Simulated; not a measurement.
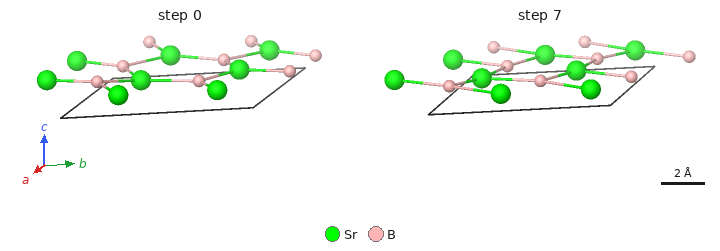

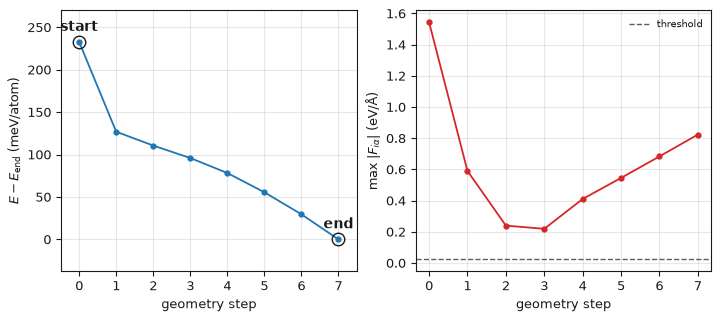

First and last geometry of a relaxation of a free-standing layer of SrB (a generated structure, set up in P1) (coarse preliminary run), with the history of the run. The picture is a ball-and-stick view of the cell of the calculation, outlined in the plane, without the vacuum, seen slightly off an axis.

Theory: DFT PBE, scalar-relativistic, plane waves, PAW.

The input:
```yaml
crystal:
  lattice:
    - [9.4494531773, 0.0286407502, 0.0]
    - [-4.6999229713, 8.0563527679, 0.0]
    - [0.0, 0.0, 23.8]
  atoms:
    - { symbol: Sr, position: [0.16344712, 0.3441429119, 0.2959813773] }
    - { symbol: Sr, position: [0.1381242475, 0.8513584432, 0.2932713304] }
    - { symbol: Sr, position: [0.6554181908, 0.32439497, 0.2857353616] }
    - { symbol: Sr, position: [0.6832251865, 0.8430288813, 0.2983183702] }
    - { symbol: B, position: [0.331347205, 0.1427309762, 0.2920322864] }
    - { symbol: B, position: [0.3328611367, 0.667574815, 0.2936109456] }
    - { symbol: B, position: [0.837378824, 0.1461734664, 0.3010080031] }
    - { symbol: B, position: [0.8581980895, 0.6805955361, 0.2929835023] }
  periodic: [true, true, false]
basis:
  ecutwfc: 420
kpoints:
  mp_grid: { grid: [3, 3, 1] }
hamiltonian:
  xc: pbe
scf:
  occupations: { method: gaussian, width: 0.2 }
  lower_state_search: "off"
output:
  forces: true
  stress: true
  eigenvalues: true
relax:
  adjacent_minimum: "off"
  f_tol: 0.025
  max_steps: 60
  cell: { stress_2d_tol: 0.08 }
```

Command:
```bash
dft run input.yaml --threads 1 --pin off --max-ram 2048MiB --backend cpu --events-out ev --progress --plain --runs-dir out
```

**Read the history and describe the run.**

The run was cut off at its time limit before the relaxation converged, so the last structure is only a point on the way. The atom that moves furthest relative to the cell and the layer's centre is B5 (1.09 Å within the plane). Largest moves by element: B 1.09 Å, Sr 1.01 Å. In the plane the drawn cell goes a 9.449 → 9.166 Å (−3.0 %), b 9.327 → 8.778 Å (−5.9 %). Near-neighbour distances that change, for instance: Sr2–B8 2.304 → 3.064 Å, Sr2–B5 2.397 → 2.785 Å, Sr4–B7 2.448 → 2.826 Å, Sr2–B6 3.080 → 2.747 Å. Bond angles that change, for instance: Sr1–B5–Sr3 113.8° → 165.5°, B5–Sr3–B7 116.4° → 168.1°, Sr2–B5–Sr3 134.6° → 91.0°. The energy falls by 233 meV per atom in 7 geometry steps. The largest force component goes from 1.5 to 0.82 eV/Å.

```tsv
step	E − E(0), meV/atom	largest force component, eV/Å
0	0.00	1.5438
1	-105.81	0.5901
2	-122.11	0.2399
3	-136.79	0.2192
4	-154.46	0.4106
5	-177.16	0.5455
6	-203.15	0.6834
7	-232.71	0.8234
```

Timing: the PBE cell relaxation behind this (8 atoms in its input) was stopped at its time limit after 6.8 min of wall time on one thread of Arm Neoverse V1, with a peak memory of 1.3 GiB. The host was shared, and the program was a development build.
